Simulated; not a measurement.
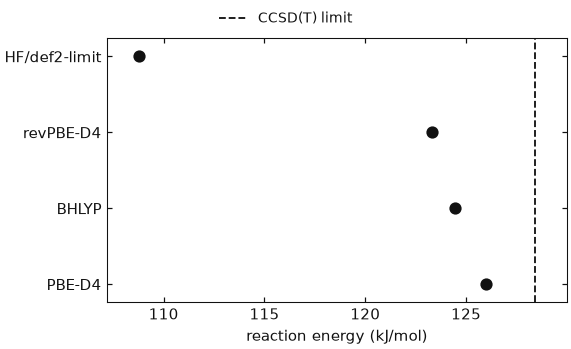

Electronic reaction energy of C₂H₈AlB (CB[CH2][AlH2]) + CH₆AlBO (B[CH2][AlH][OH]) → Al₂H₄O ([OH][AlH][AlH2]) + C₃H₁₀B₂ (BCCBC) (SMILES in brackets) at several levels (functionals in def2-TZVPP unless a basis is named), isolated molecules at PBE0-D4 triple-zeta geometries, minima by their frequencies, no zero-point or thermal terms. The line is frozen-core CCSD(T) at the basis limit (MP2 extrapolated from triple and quadruple zeta, plus CCSD(T) less MP2 in a smaller set). No dispersion term is added to BHLYP.

Q: Which level comes closest to the line (CCSD(T) limit), and which misses most?

A: Closest PBE-D4 (126.0 kJ/mol), against 128.4 kJ/mol; farthest HF/def2-limit (108.8 kJ/mol).

Q: Give the values.

A:
| level | kJ/mol | less CCSD(T) limit |
| --- | --- | --- |
| HF/def2-limit | 108.8 | −19.7 |
| revPBE-D4 | 123.3 | −5.1 |
| BHLYP | 124.5 | −4.0 |
| PBE-D4 | 126.0 | −2.4 |
| CCSD(T) limit | 128.4 | 0.0 |

Note: one conformer of each flexible molecule.
